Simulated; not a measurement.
Molecular dynamics of GeH₃Cl₂F (part 1 of 5)

System: GeH₃Cl₂F.
Method: RKS B3LYP/def2-SVP.

It belongs to a series of runs on one base structure; here: dynamics from the highest image of the converged band.

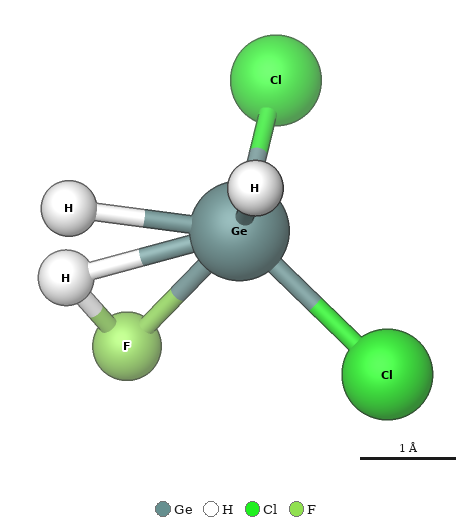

**Figure 1.** The starting structure (ball-and-stick view, seen at a tilt). Sticks mark near contacts.

Input file
```yaml
crystal:
  periodic: [false, false, false]
  atoms:
    - { symbol: Ge, position_ang: [-0.261496, -0.013381, -0.064052] }
    - { symbol: H, position_ang: [0.062913, 0.387622, 1.684133] }
    - { symbol: H, position_ang: [1.260199, -0.181364, -0.233461] }
    - { symbol: Cl, position_ang: [-0.961747, 1.904544, -0.733371] }
    - { symbol: Cl, position_ang: [-1.00283, -1.570771, -1.39048] }
    - { symbol: F, position_ang: [-1.748828, -0.518331, 1.233628] }
    - { symbol: H, position_ang: [-0.865709, -0.008318, 1.790502] }
basis:
  gaussian: { orbitals: def2-SVP }
hamiltonian:
  xc: b3lyp
md:
  timestep: 0.5
  n_steps: 200
  ensemble: nve
  temperature: 100.0
  initial_velocities: maxwell_boltzmann
  seed: 2370
```

Launch command:
```bash
dft run input.yaml --threads 2 --pin off --max-ram 3072MiB --backend cpu --events-out ev --progress --plain --runs-dir out
```

What the program printed
```
Engine: dft, aarch64-unknown-linux-gnu
Functional definition: B3LYP
  parameter a0 = 0.2
  parameter ax = 0.72
  parameter ac = 0.81
  exchange = (1 - a0 - ax)*slater_x + ax*b88_x + a0*exact_x
  correlation = (1 - ac)*vwn_rpa_c + ac*lyp_c
980 factors; integrals over basis functions are off by at most 5.4e-4 eV
mean field evaluation 1: about -84312.3839 eV, gradient 3.6e1 eV
mean field evaluation 2: about -84307.1615 eV, gradient 6.9e1 eV
mean field evaluation 4: about -84314.5041 eV, gradient 2.4e0 eV
mean field evaluation 8: about -84314.5199 eV, gradient 9.6e-2 eV
mean field evaluation 16: about -84314.5199 eV, gradient 1.6e-5 eV
mean field -84314.51994956 eV, -3098.5014577120 hartree, gradient 1.6e-5 eV, S^2 0.000000; 0 other end points of the search recorded, 0 dependent functions left out
the calculation of the forces begins
reference -84314.52017709 eV, -3098.5014660736 hartree; 39, 39 occupied and 58, 58 virtual orbitals, 980 factors
md step     0: t =     0.00 fs  T =   100.0 K  F+E_penalty+E_count = -84314.51994956 eV  E_kin = 0.064630 eV  conserved = -84314.45531956 eV  (27 SCF iters)
these checks for a lower state are left out or cut short: starts, cluster_reference, orbital_swaps, neighbouring_geometries, increment
980 factors; integrals over basis functions are off by at most 5.5e-4 eV
mean field -84314.51912207 eV, -3098.5014273024 hartree, gradient 1.7e-5 eV, S^2 0.000000; 0 other end points of the search recorded, 0 dependent functions left out
the calculation of the forces begins
reference -84314.51934947 eV, -3098.5014356590 hartree; 39, 39 occupied and 58, 58 virtual orbitals, 980 factors
md step     1: t =     0.50 fs  T =    98.7 K  F+E_penalty+E_count = -84314.51912207 eV  E_kin = 0.063806 eV  conserved = -84314.45531575 eV  (25 SCF iters)
[... from here on the SCF iterations and repeated set-up lines of each step are left out, up to the last step ...]
md step     2: t =     1.00 fs  T =    94.9 K  F+E_penalty+E_count = -84314.51663208 eV  E_kin = 0.061333 eV  conserved = -84314.45529923 eV  (25 SCF iters)
md step     3: t =     1.50 fs  T =    88.9 K  F+E_penalty+E_count = -84314.51275514 eV  E_kin = 0.057484 eV  conserved = -84314.45527121 eV  (25 SCF iters)
md step     4: t =     2.00 fs  T =    81.6 K  F+E_penalty+E_count = -84314.50794699 eV  E_kin = 0.052711 eV  conserved = -84314.45523573 eV  (25 SCF iters)
md step     5: t =     2.50 fs  T =    73.6 K  F+E_penalty+E_count = -84314.50277936 eV  E_kin = 0.047581 eV  conserved = -84314.45519821 eV  (25 SCF iters)
md step     6: t =     3.00 fs  T =    66.0 K  F+E_penalty+E_count = -84314.49785222 eV  E_kin = 0.042687 eV  conserved = -84314.45516497 eV  (25 SCF iters)
md step     7: t =     3.50 fs  T =    59.7 K  F+E_penalty+E_count = -84314.49369647 eV  E_kin = 0.038555 eV  conserved = -84314.45514137 eV  (25 SCF iters)
md step     8: t =     4.00 fs  T =    55.0 K  F+E_penalty+E_count = -84314.49069054 eV  E_kin = 0.035560 eV  conserved = -84314.45513063 eV  (25 SCF iters)
md step     9: t =     4.50 fs  T =    52.4 K  F+E_penalty+E_count = -84314.48900964 eV  E_kin = 0.033876 eV  conserved = -84314.45513319 eV  (25 SCF iters)
md step    10: t =     5.00 fs  T =    51.8 K  F+E_penalty+E_count = -84314.48861934 eV  E_kin = 0.033473 eV  conserved = -84314.45514648 eV  (25 SCF iters)
md step    11: t =     5.50 fs  T =    52.8 K  F+E_penalty+E_count = -84314.48931376 eV  E_kin = 0.034148 eV  conserved = -84314.45516593 eV  (25 SCF iters)
md step    12: t =     6.00 fs  T =    55.1 K  F+E_penalty+E_count = -84314.49078569 eV  E_kin = 0.035599 eV  conserved = -84314.45518622 eV  (25 SCF iters)
md step    13: t =     6.50 fs  T =    58.0 K  F+E_penalty+E_count = -84314.49271003 eV  E_kin = 0.037507 eV  conserved = -84314.45520278 eV  (25 SCF iters)
md step    14: t =     7.00 fs  T =    61.3 K  F+E_penalty+E_count = -84314.49481954 eV  E_kin = 0.039607 eV  conserved = -84314.45521205 eV  (25 SCF iters)
md step    15: t =     7.50 fs  T =    64.6 K  F+E_penalty+E_count = -84314.49696025 eV  E_kin = 0.041748 eV  conserved = -84314.45521260 eV  (27 SCF iters)
md step    16: t =     8.00 fs  T =    67.9 K  F+E_penalty+E_count = -84314.49911672 eV  E_kin = 0.043912 eV  conserved = -84314.45520452 eV  (27 SCF iters)
md step    17: t =     8.50 fs  T =    71.5 K  F+E_penalty+E_count = -84314.50141032 eV  E_kin = 0.046220 eV  conserved = -84314.45519011 eV  (27 SCF iters)
md step    18: t =     9.00 fs  T =    75.7 K  F+E_penalty+E_count = -84314.50407199 eV  E_kin = 0.048900 eV  conserved = -84314.45517155 eV  (27 SCF iters)
md step    19: t =     9.50 fs  T =    80.8 K  F+E_penalty+E_count = -84314.50740396 eV  E_kin = 0.052252 eV  conserved = -84314.45515202 eV  (27 SCF iters)
md step    20: t =    10.00 fs  T =    87.6 K  F+E_penalty+E_count = -84314.51173283 eV  E_kin = 0.056598 eV  conserved = -84314.45513439 eV  (27 SCF iters)
md step    21: t =    10.50 fs  T =    96.3 K  F+E_penalty+E_count = -84314.51736524 eV  E_kin = 0.062244 eV  conserved = -84314.45512088 eV  (27 SCF iters)
md step    22: t =    11.00 fs  T =   107.4 K  F+E_penalty+E_count = -84314.52455127 eV  E_kin = 0.069438 eV  conserved = -84314.45511303 eV  (26 SCF iters)
md step    23: t =    11.50 fs  T =   121.2 K  F+E_penalty+E_count = -84314.53345930 eV  E_kin = 0.078348 eV  conserved = -84314.45511145 eV  (26 SCF iters)
md step    24: t =    12.00 fs  T =   137.8 K  F+E_penalty+E_count = -84314.54416583 eV  E_kin = 0.089050 eV  conserved = -84314.45511557 eV  (26 SCF iters)
md step    25: t =    12.50 fs  T =   157.1 K  F+E_penalty+E_count = -84314.55666078 eV  E_kin = 0.101537 eV  conserved = -84314.45512383 eV  (25 SCF iters)
md step    26: t =    13.00 fs  T =   179.1 K  F+E_penalty+E_count = -84314.57086674 eV  E_kin = 0.115732 eV  conserved = -84314.45513455 eV  (26 SCF iters)
md step    27: t =    13.50 fs  T =   203.5 K  F+E_penalty+E_count = -84314.58666393 eV  E_kin = 0.131518 eV  conserved = -84314.45514568 eV  (26 SCF iters)
md step    28: t =    14.00 fs  T =   230.2 K  F+E_penalty+E_count = -84314.60391435 eV  E_kin = 0.148758 eV  conserved = -84314.45515658 eV  (26 SCF iters)
md step    29: t =    14.50 fs  T =   258.9 K  F+E_penalty+E_count = -84314.62247090 eV  E_kin = 0.167303 eV  conserved = -84314.45516740 eV  (25 SCF iters)
md step    30: t =    15.00 fs  T =   289.3 K  F+E_penalty+E_count = -84314.64217036 eV  E_kin = 0.186990 eV  conserved = -84314.45517992 eV  (25 SCF iters)
md step    31: t =    15.50 fs  T =   321.2 K  F+E_penalty+E_count = -84314.66281164 eV  E_kin = 0.207616 eV  conserved = -84314.45519518 eV  (26 SCF iters)
md step    32: t =    16.00 fs  T =   354.2 K  F+E_penalty+E_count = -84314.68414197 eV  E_kin = 0.228929 eV  conserved = -84314.45521302 eV  (25 SCF iters)
md step    33: t =    16.50 fs  T =   387.8 K  F+E_penalty+E_count = -84314.70586897 eV  E_kin = 0.250639 eV  conserved = -84314.45523027 eV  (26 SCF iters)
md step    34: t =    17.00 fs  T =   421.6 K  F+E_penalty+E_count = -84314.72771365 eV  E_kin = 0.272471 eV  conserved = -84314.45524237 eV  (26 SCF iters)
md step    35: t =    17.50 fs  T =   455.3 K  F+E_penalty+E_count = -84314.74948778 eV  E_kin = 0.294243 eV  conserved = -84314.45524456 eV  (25 SCF iters)
md step    36: t =    18.00 fs  T =   488.8 K  F+E_penalty+E_count = -84314.77116461 eV  E_kin = 0.315929 eV  conserved = -84314.45523598 eV  (25 SCF iters)
md step    37: t =    18.50 fs  T =   522.5 K  F+E_penalty+E_count = -84314.79289611 eV  E_kin = 0.337676 eV  conserved = -84314.45522024 eV  (26 SCF iters)
md step    38: t =    19.00 fs  T =   556.6 K  F+E_penalty+E_count = -84314.81495655 eV  E_kin = 0.359751 eV  conserved = -84314.45520593 eV  (26 SCF iters)
md step    39: t =    19.50 fs  T =   591.7 K  F+E_penalty+E_count = -84314.83761429 eV  E_kin = 0.382411 eV  conserved = -84314.45520288 eV  (26 SCF iters)
md step    40: t =    20.00 fs  T =   627.8 K  F+E_penalty+E_count = -84314.86097585 eV  E_kin = 0.405756 eV  conserved = -84314.45521972 eV  (26 SCF iters)
md step    41: t =    20.50 fs  T =   664.7 K  F+E_penalty+E_count = -84314.88485474 eV  E_kin = 0.429597 eV  conserved = -84314.45525732 eV  (26 SCF iters)
md step    42: t =    21.00 fs  T =   701.6 K  F+E_penalty+E_count = -84314.90873996 eV  E_kin = 0.453428 eV  conserved = -84314.45531180 eV  (26 SCF iters)
md step    43: t =    21.50 fs  T =   737.3 K  F+E_penalty+E_count = -84314.93188450 eV  E_kin = 0.476518 eV  conserved = -84314.45536676 eV  (25 SCF iters)
md step    44: t =    22.00 fs  T =   770.8 K  F+E_penalty+E_count = -84314.95353890 eV  E_kin = 0.498137 eV  conserved = -84314.45540175 eV  (26 SCF iters)
md step    45: t =    22.50 fs  T =   801.3 K  F+E_penalty+E_count = -84314.97325194 eV  E_kin = 0.517851 eV  conserved = -84314.45540081 eV  (25 SCF iters)
md step    46: t =    23.00 fs  T =   829.0 K  F+E_penalty+E_count = -84314.99111517 eV  E_kin = 0.535756 eV  conserved = -84314.45535911 eV  (25 SCF iters)
md step    47: t =    23.50 fs  T =   854.9 K  F+E_penalty+E_count = -84315.00781988 eV  E_kin = 0.552528 eV  conserved = -84314.45529140 eV  (25 SCF iters)
md step    48: t =    24.00 fs  T =   880.7 K  F+E_penalty+E_count = -84315.02443942 eV  E_kin = 0.569215 eV  conserved = -84314.45522484 eV  (25 SCF iters)
md step    49: t =    24.50 fs  T =   908.0 K  F+E_penalty+E_count = -84315.04201840 eV  E_kin = 0.586832 eV  conserved = -84314.45518678 eV  (25 SCF iters)
md step    50: t =    25.00 fs  T =   937.6 K  F+E_penalty+E_count = -84315.06117234 eV  E_kin = 0.605984 eV  conserved = -84314.45518830 eV  (25 SCF iters)
md step    51: t =    25.50 fs  T =   969.7 K  F+E_penalty+E_count = -84315.08192760 eV  E_kin = 0.626708 eV  conserved = -84314.45521970 eV  (25 SCF iters)
md step    52: t =    26.00 fs  T =  1003.6 K  F+E_penalty+E_count = -84315.10387197 eV  E_kin = 0.648614 eV  conserved = -84314.45525817 eV  (25 SCF iters)
md step    53: t =    26.50 fs  T =  1038.5 K  F+E_penalty+E_count = -84315.12649146 eV  E_kin = 0.671207 eV  conserved = -84314.45528398 eV  (25 SCF iters)
md step    54: t =    27.00 fs  T =  1074.1 K  F+E_penalty+E_count = -84315.14946684 eV  E_kin = 0.694177 eV  conserved = -84314.45528997 eV  (25 SCF iters)
md step    55: t =    27.50 fs  T =  1110.2 K  F+E_penalty+E_count = -84315.17277602 eV  E_kin = 0.717493 eV  conserved = -84314.45528267 eV  (25 SCF iters)
md step    56: t =    28.00 fs  T =  1147.0 K  F+E_penalty+E_count = -84315.19658619 eV  E_kin = 0.741310 eV  conserved = -84314.45527631 eV  (25 SCF iters)
md step    57: t =    28.50 fs  T =  1184.8 K  F+E_penalty+E_count = -84315.22102934 eV  E_kin = 0.765745 eV  conserved = -84314.45528391 eV  (26 SCF iters)
md step    58: t =    29.00 fs  T =  1223.4 K  F+E_penalty+E_count = -84315.24599232 eV  E_kin = 0.790681 eV  conserved = -84314.45531143 eV  (26 SCF iters)
md step    59: t =    29.50 fs  T =  1262.1 K  F+E_penalty+E_count = -84315.27102340 eV  E_kin = 0.815669 eV  conserved = -84314.45535474 eV  (26 SCF iters)
md step    60: t =    30.00 fs  T =  1299.7 K  F+E_penalty+E_count = -84315.29540601 eV  E_kin = 0.840007 eV  conserved = -84314.45539878 eV  (25 SCF iters)
md step    61: t =    30.50 fs  T =  1335.2 K  F+E_penalty+E_count = -84315.31839387 eV  E_kin = 0.862969 eV  conserved = -84314.45542439 eV  (26 SCF iters)
md step    62: t =    31.00 fs  T =  1367.9 K  F+E_penalty+E_count = -84315.33952025 eV  E_kin = 0.884104 eV  conserved = -84314.45541577 eV  (26 SCF iters)
md step    63: t =    31.50 fs  T =  1397.9 K  F+E_penalty+E_count = -84315.35884695 eV  E_kin = 0.903476 eV  conserved = -84314.45537051 eV  (28 SCF iters)
md step    64: t =    32.00 fs  T =  1426.1 K  F+E_penalty+E_count = -84315.37700283 eV  E_kin = 0.921698 eV  conserved = -84314.45530503 eV  (26 SCF iters)
md step    65: t =    32.50 fs  T =  1454.0 K  F+E_penalty+E_count = -84315.39494458 eV  E_kin = 0.939698 eV  conserved = -84314.45524663 eV  (26 SCF iters)
md step    66: t =    33.00 fs  T =  1482.8 K  F+E_penalty+E_count = -84315.41354460 eV  E_kin = 0.958326 eV  conserved = -84314.45521861 eV  (26 SCF iters)
md step    67: t =    33.50 fs  T =  1513.3 K  F+E_penalty+E_count = -84315.43323989 eV  E_kin = 0.978014 eV  conserved = -84314.45522601 eV  (25 SCF iters)
md step    68: t =    34.00 fs  T =  1545.3 K  F+E_penalty+E_count = -84315.45395482 eV  E_kin = 0.998701 eV  conserved = -84314.45525359 eV  (25 SCF iters)
md step    69: t =    34.50 fs  T =  1578.3 K  F+E_penalty+E_count = -84315.47531899 eV  E_kin = 1.020039 eV  conserved = -84314.45527969 eV  (26 SCF iters)
md step    70: t =    35.00 fs  T =  1611.8 K  F+E_penalty+E_count = -84315.49698865 eV  E_kin = 1.041697 eV  conserved = -84314.45529126 eV  (25 SCF iters)
md step    71: t =    35.50 fs  T =  1645.6 K  F+E_penalty+E_count = -84315.51883858 eV  E_kin = 1.063548 eV  conserved = -84314.45529104 eV  (25 SCF iters)
md step    72: t =    36.00 fs  T =  1679.7 K  F+E_penalty+E_count = -84315.54091531 eV  E_kin = 1.085622 eV  conserved = -84314.45529318 eV  (25 SCF iters)
md step    73: t =    36.50 fs  T =  1714.2 K  F+E_penalty+E_count = -84315.56321459 eV  E_kin = 1.107902 eV  conserved = -84314.45531306 eV  (26 SCF iters)
md step    74: t =    37.00 fs  T =  1748.5 K  F+E_penalty+E_count = -84315.58543904 eV  E_kin = 1.130082 eV  conserved = -84314.45535748 eV  (25 SCF iters)
md step    75: t =    37.50 fs  T =  1781.6 K  F+E_penalty+E_count = -84315.60688511 eV  E_kin = 1.151464 eV  conserved = -84314.45542083 eV  (26 SCF iters)
md step    76: t =    38.00 fs  T =  1811.9 K  F+E_penalty+E_count = -84315.62653249 eV  E_kin = 1.171048 eV  conserved = -84314.45548471 eV  (25 SCF iters)
md step    77: t =    38.50 fs  T =  1837.9 K  F+E_penalty+E_count = -84315.64333073 eV  E_kin = 1.187806 eV  conserved = -84314.45552443 eV  (25 SCF iters)
md step    78: t =    39.00 fs  T =  1858.4 K  F+E_penalty+E_count = -84315.65659062 eV  E_kin = 1.201073 eV  conserved = -84314.45551797 eV  (25 SCF iters)
md step    79: t =    39.50 fs  T =  1873.5 K  F+E_penalty+E_count = -84315.66632998 eV  E_kin = 1.210872 eV  conserved = -84314.45545785 eV  (26 SCF iters)
md step    80: t =    40.00 fs  T =  1884.6 K  F+E_penalty+E_count = -84315.67339416 eV  E_kin = 1.218034 eV  conserved = -84314.45535978 eV  (25 SCF iters)
md step    81: t =    40.50 fs  T =  1893.8 K  F+E_penalty+E_count = -84315.67922736 eV  E_kin = 1.223969 eV  conserved = -84314.45525873 eV  (25 SCF iters)
md step    82: t =    41.00 fs  T =  1903.4 K  F+E_penalty+E_count = -84315.68534071 eV  E_kin = 1.230146 eV  conserved = -84314.45519460 eV  (25 SCF iters)
md step    83: t =    41.50 fs  T =  1914.8 K  F+E_penalty+E_count = -84315.69271512 eV  E_kin = 1.237525 eV  conserved = -84314.45519000 eV  (25 SCF iters)
md step    84: t =    42.00 fs  T =  1928.3 K  F+E_penalty+E_count = -84315.70146737 eV  E_kin = 1.246231 eV  conserved = -84314.45523609 eV  (26 SCF iters)
md step    85: t =    42.50 fs  T =  1942.9 K  F+E_penalty+E_count = -84315.71096947 eV  E_kin = 1.255667 eV  conserved = -84314.45530210 eV  (25 SCF iters)
md step    86: t =    43.00 fs  T =  1957.2 K  F+E_penalty+E_count = -84315.72030978 eV  E_kin = 1.264956 eV  conserved = -84314.45535350 eV  (26 SCF iters)
md step    87: t =    43.50 fs  T =  1970.3 K  F+E_penalty+E_count = -84315.72880167 eV  E_kin = 1.273430 eV  conserved = -84314.45537212 eV  (26 SCF iters)
md step    88: t =    44.00 fs  T =  1981.9 K  F+E_penalty+E_count = -84315.73625631 eV  E_kin = 1.280895 eV  conserved = -84314.45536090 eV  (26 SCF iters)
md step    89: t =    44.50 fs  T =  1992.3 K  F+E_penalty+E_count = -84315.74293458 eV  E_kin = 1.287598 eV  conserved = -84314.45533708 eV  (25 SCF iters)
md step    90: t =    45.00 fs  T =  2002.1 K  F+E_penalty+E_count = -84315.74927528 eV  E_kin = 1.293954 eV  conserved = -84314.45532090 eV  (25 SCF iters)
md step    91: t =    45.50 fs  T =  2011.8 K  F+E_penalty+E_count = -84315.75557671 eV  E_kin = 1.300252 eV  conserved = -84314.45532507 eV  (25 SCF iters)
md step    92: t =    46.00 fs  T =  2021.4 K  F+E_penalty+E_count = -84315.76179490 eV  E_kin = 1.306445 eV  conserved = -84314.45534985 eV  (26 SCF iters)
md step    93: t =    46.50 fs  T =  2030.3 K  F+E_penalty+E_count = -84315.76754669 eV  E_kin = 1.312165 eV  conserved = -84314.45538122 eV  (26 SCF iters)
md step    94: t =    47.00 fs  T =  2037.6 K  F+E_penalty+E_count = -84315.77232731 eV  E_kin = 1.316929 eV  conserved = -84314.45539790 eV  (25 SCF iters)
md step    95: t =    47.50 fs  T =  2043.1 K  F+E_penalty+E_count = -84315.77584901 eV  E_kin = 1.320468 eV  conserved = -84314.45538102 eV  (25 SCF iters)
md step    96: t =    48.00 fs  T =  2047.1 K  F+E_penalty+E_count = -84315.77833677 eV  E_kin = 1.323011 eV  conserved = -84314.45532625 eV  (25 SCF iters)
md step    97: t =    48.50 fs  T =  2050.7 K  F+E_penalty+E_count = -84315.78059311 eV  E_kin = 1.325342 eV  conserved = -84314.45525074 eV  (25 SCF iters)
md step    98: t =    49.00 fs  T =  2055.6 K  F+E_penalty+E_count = -84315.78374096 eV  E_kin = 1.328549 eV  conserved = -84314.45519202 eV  (25 SCF iters)
md step    99: t =    49.50 fs  T =  2063.4 K  F+E_penalty+E_count = -84315.78871516 eV  E_kin = 1.333545 eV  conserved = -84314.45516973 eV  (25 SCF iters)
md step   100: t =    50.00 fs  T =  2074.4 K  F+E_penalty+E_count = -84315.79585298 eV  E_kin = 1.340656 eV  conserved = -84314.45519653 eV  (25 SCF iters)
md step   101: t =    50.50 fs  T =  2088.0 K  F+E_penalty+E_count = -84315.80475566 eV  E_kin = 1.349500 eV  conserved = -84314.45525579 eV  (25 SCF iters)
md step   102: t =    51.00 fs  T =  2103.1 K  F+E_penalty+E_count = -84315.81454326 eV  E_kin = 1.359224 eV  conserved = -84314.45531918 eV  (25 SCF iters)
md step   103: t =    51.50 fs  T =  2118.1 K  F+E_penalty+E_count = -84315.82427828 eV  E_kin = 1.368913 eV  conserved = -84314.45536523 eV  (25 SCF iters)
md step   104: t =    52.00 fs  T =  2132.0 K  F+E_penalty+E_count = -84315.83329289 eV  E_kin = 1.377904 eV  conserved = -84314.45538842 eV  (25 SCF iters)
md step   105: t =    52.50 fs  T =  2144.3 K  F+E_penalty+E_count = -84315.84127714 eV  E_kin = 1.385883 eV  conserved = -84314.45539461 eV  (29 SCF iters)
md step   106: t =    53.00 fs  T =  2155.0 K  F+E_penalty+E_count = -84315.84817178 eV  E_kin = 1.392775 eV  conserved = -84314.45539638 eV  (29 SCF iters)
md step   107: t =    53.50 fs  T =  2164.0 K  F+E_penalty+E_count = -84315.85398327 eV  E_kin = 1.398583 eV  conserved = -84314.45540023 eV  (27 SCF iters)
md step   108: t =    54.00 fs  T =  2171.2 K  F+E_penalty+E_count = -84315.85866234 eV  E_kin = 1.403256 eV  conserved = -84314.45540626 eV  (29 SCF iters)
md step   109: t =    54.50 fs  T =  2176.5 K  F+E_penalty+E_count = -84315.86209739 eV  E_kin = 1.406690 eV  conserved = -84314.45540743 eV  (29 SCF iters)
md step   110: t =    55.00 fs  T =  2179.8 K  F+E_penalty+E_count = -84315.86422789 eV  E_kin = 1.408835 eV  conserved = -84314.45539291 eV  (29 SCF iters)
md step   111: t =    55.50 fs  T =  2181.4 K  F+E_penalty+E_count = -84315.86522108 eV  E_kin = 1.409867 eV  conserved = -84314.45535427 eV  (29 SCF iters)
md step   112: t =    56.00 fs  T =  2182.1 K  F+E_penalty+E_count = -84315.86560651 eV  E_kin = 1.410316 eV  conserved = -84314.45529018 eV  (29 SCF iters)
md step   113: t =    56.50 fs  T =  2183.3 K  F+E_penalty+E_count = -84315.86626436 eV  E_kin = 1.411039 eV  conserved = -84314.45522533 eV  (29 SCF iters)
```

Cost: the B3LYP/def2-SVP dynamics run behind this (7 atoms in its input) took 6.5 min (wall time) on 2 threads of Arm Neoverse V2, with a peak memory of 0.23 GiB. The host was shared with other jobs. The program was a development build.
